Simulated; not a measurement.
# Σ5 (310) boundary in bcc W with O (interstitial): structure and resistance, part 2 of 2

Wanted: what the Σ5 (310) boundary in bcc W with O (interstitial) costs an interconnect.

unnamed code; plane-wave DFT, PBE, PAW files; relaxation of a bicrystal slab with its lowest layers held; PAW set soft_1 (the session's first sound run).

So far. Step 2 (Relaxing the bicrystal): The largest force component on a free atom ends at 0.022 eV/Å, under the tolerance of 0.03, after 9 steps.

## 3. Transmission across the boundary

This step: plane-wave DFT, PBE, PAW files; ballistic transport by layer matching (Landauer), zero bias; boundary relaxed in a short slab, bulk layers laid on; PAW set soft_1.

System of this step: Σ5 (310) boundary in bcc W with O (interstitial). The cell holds 44 atoms: 43 W and 1 O. Its edges and angles: a = 5.248 Å, b = 3.165 Å, c = 50.637 Å, α = 90.0°, β = 90.0°, γ = 72.5°. It derives from W. Regions: lower grain, 17 atoms (17 W); boundary, 13 atoms (12 W and 1 O); upper grain, 14 atoms (14 W). Vacuum lies along c.

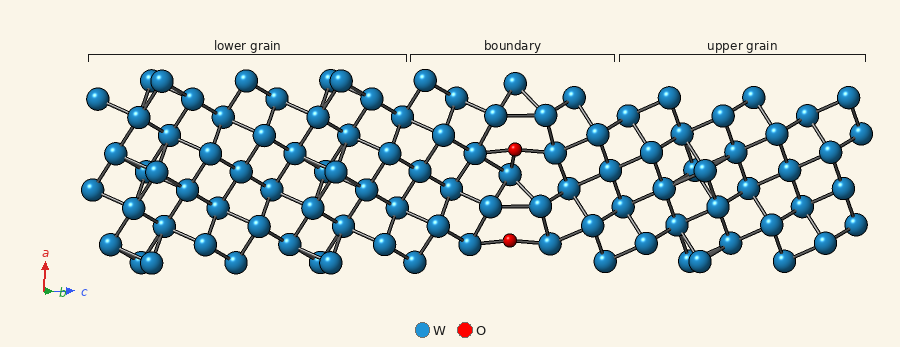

The cell of this step (tungsten blue, oxygen red). 2×1×1 cells are drawn. Some periodic images of atoms are drawn too.

The input, input.yaml:

```yaml
crystal:
  lattice:
    - [5.2482270683, 0.0, 0.0]
    - [0.9542231033, 3.0175184024, 0.0]
    - [0.0, 0.0, 50.6371011122]
  atoms:
    - { symbol: W, position: [-9.2, -6.8999999999, 0.0789934635] }
    - { symbol: W, position: [-8.8, -6.5999999999, 0.0987575814] }
    - { symbol: W, position: [-8.4, -6.2999999999, 0.1185216992] }
    - { symbol: W, position: [-8.0, -5.9999999999, 0.1382858171] }
    - { symbol: W, position: [-7.6, -5.6999999999, 0.1580499349] }
    - { symbol: W, position: [-7.2, -5.3999999999, 0.1778140528] }
    - { symbol: W, position: [-6.8, -5.0999999999, 0.1975781706] }
    - { symbol: W, position: [-6.4, -4.7999999999, 0.2173422885] }
    - { symbol: W, position: [-6.0, -4.4999999999, 0.2371064063] }
    - { symbol: W, position: [-5.6, -4.1999999999, 0.2568705242] }
    - { symbol: W, position: [-5.2, -3.9, 0.276634642] }
    - { symbol: W, position: [-4.8, -3.6, 0.2963987599] }
    - { symbol: W, position: [-4.4, -3.3, 0.3161628777] }
    - { symbol: W, position: [-4.0, -3.0, 0.3359269956] }
    - { symbol: W, position: [-3.6, -2.7, 0.3556911134] }
    - { symbol: W, position: [-3.2, -2.4, 0.3754552313] }
    - { symbol: W, position: [-2.8, -2.1, 0.3952193491] }
    - { symbol: W, position: [0.6, 0.2, 0.414983467] }
    - { symbol: W, position: [0.0030128837, 0.4984935581, 0.4343461758] }
    - { symbol: W, position: [0.4013095885, 0.7993452057, 0.4544628272] }
    - { symbol: W, position: [0.8057888248, 0.0971055876, 0.4746814974] }
    - { symbol: W, position: [0.1981307318, 0.4009346341, 0.4951409319] }
    - { symbol: W, position: [0.6140543453, 0.6929728273, 0.5121362667] }
    - { symbol: W, position: [-0.0353263809, 0.0176631904, 0.5393670476] }
    - { symbol: O, position: [0.2413071267, 0.3793464367, 0.5391520417] }
    - { symbol: W, position: [0.6178874696, 0.6910562652, 0.5672081264] }
    - { symbol: W, position: [0.2033040461, 0.3983479769, 0.5835071615] }
    - { symbol: W, position: [0.810028417, 0.0949857915, 0.6043994162] }
    - { symbol: W, position: [0.4044397106, 0.7977801447, 0.6247502121] }
    - { symbol: W, position: [0.0092284938, 0.4953857531, 0.6443088866] }
    - { symbol: W, position: [-2.3907715062, -1.8046142469, 0.6640730044] }
    - { symbol: W, position: [-2.7907715062, -2.1046142469, 0.6838371223] }
    - { symbol: W, position: [-3.1907715062, -2.4046142469, 0.7036012401] }
    - { symbol: W, position: [-3.5907715062, -2.7046142469, 0.723365358] }
    - { symbol: W, position: [-3.9907715062, -3.0046142469, 0.7431294758] }
    - { symbol: W, position: [-4.3907715062, -3.3046142469, 0.7628935937] }
    - { symbol: W, position: [-4.7907715062, -3.6046142468, 0.7826577115] }
    - { symbol: W, position: [-5.1907715062, -3.9046142468, 0.8024218294] }
    - { symbol: W, position: [-5.5907715062, -4.2046142468, 0.8221859472] }
    - { symbol: W, position: [-5.9907715062, -4.5046142468, 0.8419500651] }
    - { symbol: W, position: [-6.3907715062, -4.8046142468, 0.8617141829] }
    - { symbol: W, position: [-6.7907715062, -5.1046142468, 0.8814783008] }
    - { symbol: W, position: [-7.1907715062, -5.4046142468, 0.9012424186] }
    - { symbol: W, position: [-7.5907715062, -5.7046142468, 0.9210065365] }
kpoints:
  mp_grid: { grid: [8, 8, 1] }
hamiltonian:
  xc: pbe
  pseudopotentials: { kind: paw, paw: { folder: soft_1 } }
scf:
  occupations: { method: fermi_dirac, width: 0.1 }
output:
  transmission:
    leads: [[9, 10], [35, 36]]
    kmesh: [20, 20]
    e_range: [-0.1, 0.1]
    de: 0.05
  write_potential: true
  write_density: true
  volumetric_format: npy
  elf: true
```

Started as:

```
$ dft run input.yaml --threads 4 --pin off --max-ram 15360MiB --backend cpu --events-out ev --progress --plain --runs-dir out
```

Numbers of over 12 decimals in the logs are rounded to 6 here.

What it wrote:

```text
[...]
Crystal: 44 atoms, lattice volume = 801.921 Å³
Basis set: ecut = 420 eV, 15765 PW (Γ)
Bands: 365, of which v1, the nominal top of the filled ones, is band 304 counted from 1 (303 counted from 0)
Symmetry: 2 space group operations
[...]
k-points: 21 of 64 (time reversal used)
[...]
SCF iter   1: F=—  HF=-447165.913735 eV  |F-HF|=—  |Δ(HF+E_count)|=         —  Δρ=6.58e-2  dr2=4.21e2  ethr=3.10e-3  ⟨swp⟩=6.1  Hψ=30592  notcnv=0
[...]
SCF iter  12: F=-447151.069355 eV  HF=-447151.069355 eV  |F-HF|=3.98e-8  |Δ(HF+E_count)|=   1.82e-8  Δρ=1.78e-6  dr2=8.14e-8  ethr=1.64e-11  ⟨swp⟩=16.9  Hψ=26898  notcnv=0
SCF 1 converged in 12 iterations: F = -447151.069355 eV  dr2 = 8.14e-8
[...]
transmission: 556 of 5550 steps passed
transmission: 1110 of 5550 steps passed
[...]
transmission: 5550 of 5550 steps passed
WARN: The output density's exchange-correlation potential varies sharply where the density is thin. Do not read a vacuum level from v_tot or v_xc, or from such a field of the output density. On a cell that repeats whose density bears no net charge and no dipole along the vacuum's axis use v_es (v_loc + v_h of the components); under efield.dipole_correction with no amplitude use v_es + v_field, which holds any externa [...]
SCF converged after 12 iterations
Free energy (F): -447151.069355 eV
[...]
Internal energy: -447150.237225 eV  (E = F + TS)
E sigma→0 (E₀):  -447150.653290 eV
Entropy (-TS):   -0.832131 eV (-18.912 meV/atom)
Fermi energy:    18.606064 eV
[...]
--- Band table (eV; the first three rows and the last of 21) ---
  k-point 0: bands = [... 300 lower, 18.4158, 18.4344, 18.5073, 18.5129, 18.5713, 18.5798, 18.5901, 18.6511, ... 57 higher]
  k-point 1: bands = [... 300 lower, 18.1146, 18.1536, 18.2052, 18.2670, 18.3642, 18.4820, 18.5142, 18.6030, ... 57 higher]
  k-point 2: bands = [... 300 lower, 17.7496, 17.9301, 17.9508, 18.1764, 18.3059, 18.6759, 18.7408, 18.8207, ... 57 higher]
  k-point 20: bands = [... 300 lower, 18.6000, 18.6049, 18.6544, 18.7449, 18.7788, 18.8342, 18.8434, 18.8519, ... 57 higher]
--- Transmission ---
  basis      : 141 plane waves across, 50 finite elements along
  points     : 111, standing for a mesh of 20 x 20
  energies   : 5 from -0.100000 to 0.100000 eV about the Fermi level, 0.050000 eV apart; the leads are filled to 0.000000 eV, and channels, transmission and decay are at 0.000000 eV
  crystal 0  : W2, at the sites [9, 10], period 2.0016 Å, over 18.01 Å; its Hamiltonian steps by up to 15.4 meV
    offset         : up to 0.0000 Å between an atom of the period and one for which it stands
    channels       : 1.905000e0 a spin
    conductance    : none, the energies end too early or step too widely for 300 K: set another output.transmission.e_range or a lower de, or, where they end at an eighth of basis.ecutwfc, a higher one
    slowest decay  : 0.0321 /Å at (0.0000, 0.3000)
[...]
channels       : 1.900000e0 a spin
[...]
slowest decay  : 0.0354 /Å at (0.0000, 0.3000)
  junction   : crystal 0 to crystal 1, 13.51 to 39.13 Å
    transmission   : 7.619550e-1 a spin
[...]
```

Run time: 18 min. Hardware: 4 threads of Arm Neoverse V1, shared host; peak memory 9 GiB; 66 min of CPU time.

Numbers from this step:

```
free energy                                    : -447151.0694 eV
energy at zero smearing                        : -447150.6533 eV
Fermi energy                                   : 18.61 eV
cell area                                      : 15.84 Å²
transmission per spin nearest the Fermi level  : 0.7620
open channels per spin nearest the Fermi level : 1.905
open channels per spin, upper lead             : 1.9
step of the lead's potential                   : 15.4 meV
step of the upper lead's potential             : 15.6 meV
```

Per spin. The transmission, zone mean by energy, zero at the Fermi level:

```
energy (eV)  transmission, zone mean
    -0.1000                    0.741
    -0.0500                    0.755
     0.0000                    0.762
     0.0500                    0.803
     0.1000                    0.844
```

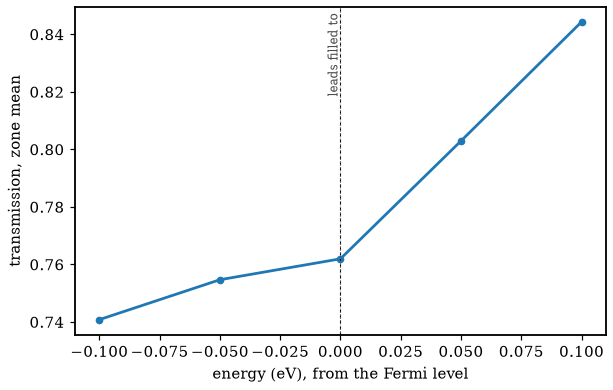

Transmission, zone mean against energy.

Per spin. Table of open channels, zone mean by energy, zero at the Fermi level:

```
energy (eV)  lead  upper lead
    -0.1000  1.82        1.82
    -0.0500  1.87        1.86
     0.0000  1.91         1.9
     0.0500  2.04        1.98
     0.1000  2.06        2.05
```

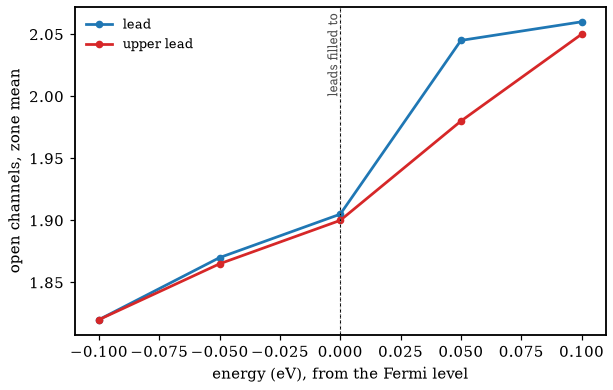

Open channels, zone mean, plotted against energy.

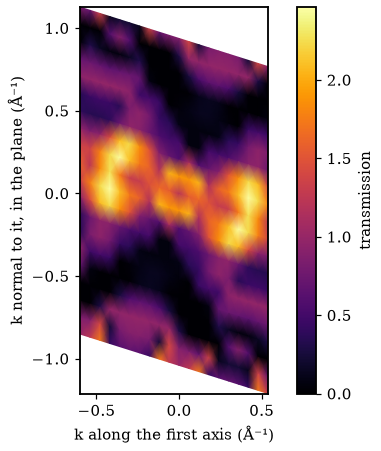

Transmission over k1 and k2. At 0.0000 eV from the Fermi level.

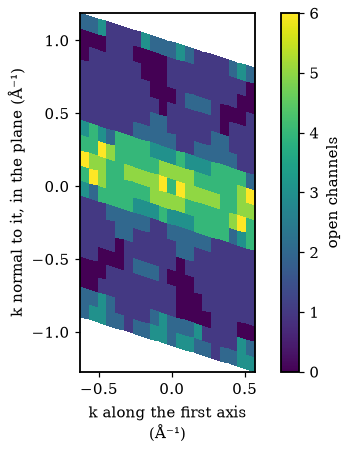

Open channels over k1 and k2. At 0.0000 eV from the Fermi level.

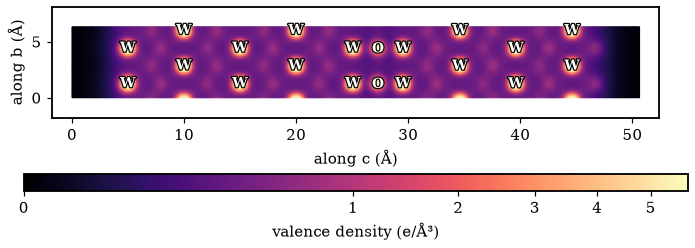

Valence density in the cb plane at fractional x = 0.203, with atoms of W and O within 0.2 Å of it. It is the smooth field of the valence electrons, not physical close to the nuclei. The colour scale is stretched toward low values.

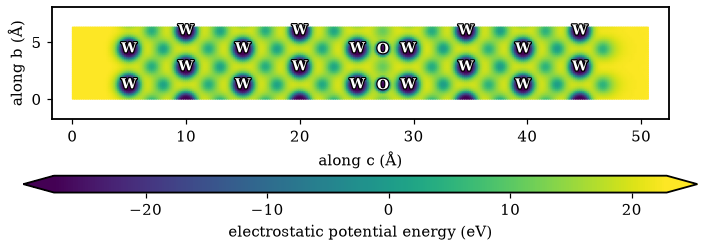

Electrostatic potential energy in the cb plane at fractional x = 0.203, with atoms of W and O within 0.2 Å of it. With pseudopotentials it is smooth inside the atoms' cores, unlike the true potential.

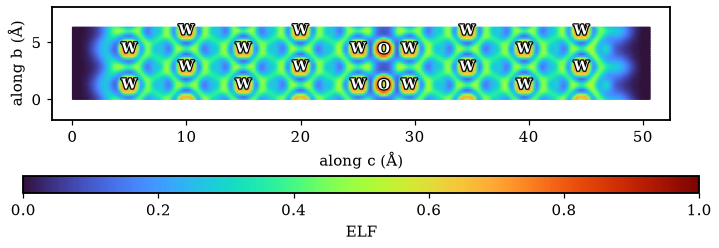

ELF in the cb plane at fractional x = 0.203, with atoms of W and O within 0.2 Å of it. It is the smooth field of the valence electrons, not physical close to the nuclei.

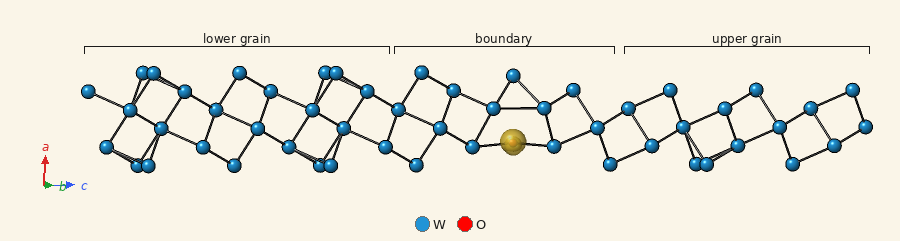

Surface of ELF = 0.76.

Over the solved energies the transmission per spin lies between 0.741 and 0.844, out of 1.94 channels of the lead on average (up to 2.06).

## 4. Specific resistance

This step: plane-wave DFT, PBE, PAW files; ballistic transport by layer matching (Landauer), zero bias; specific resistance of the boundary; PAW set soft_1.

This step gave:

| Item | Value |
| --- | --- |
| area resistance | 1.559 fΩ m² |
| T over the leads' mean channel count | 0.4043 |

Averaged over the energies near the Fermi level, 40.4 % of the channels pass, which makes 1.56 fΩ m².

By hand, with T and the leads' channels N averaged over the energies near the Fermi level: RA = A (h/2e²)(1/T − ½[1/N₁ + 1/N₂]) = 15.84×10⁻²⁰ m² × 12 906 Ω × (1/0.7809 − ½[1/1.940 + 1/1.923]) = 1.56 fΩ m².

## 5. Summary of results

| Property | Result |
| --- | --- |
| specific resistance of the boundary | 1.56 fΩ m² |
| share of channels that pass | 0.404 |

In words: The boundary has a specific resistance of 1.6 fΩ m². The boundary reflects 60 % of the channels; 1.6 fΩ m² is 16×10⁻¹² Ω·cm². That equals the resistance of 29 nm of bulk W at 300 K (measured 5.44 µΩ cm, CRC Handbook of Chemistry and Physics, 84th ed., 2003, Electrical Resistivity of Pure Metals). One O in 15.8 Å² of boundary is a high coverage. One starting structure was relaxed; another shift or atom count at the boundary may lie lower. Spin-orbit coupling is left out, which matters for W.

[Logs are printed without paths, hosts, clocks, repeated set-up lines and the standing remarks that a program may print on its own settings, such as how far it seeks lower states.]

[Hosts, paths, dates, database ids (printed as entryN), source tags and the programs' standing remarks are cut or masked in the printed files.]
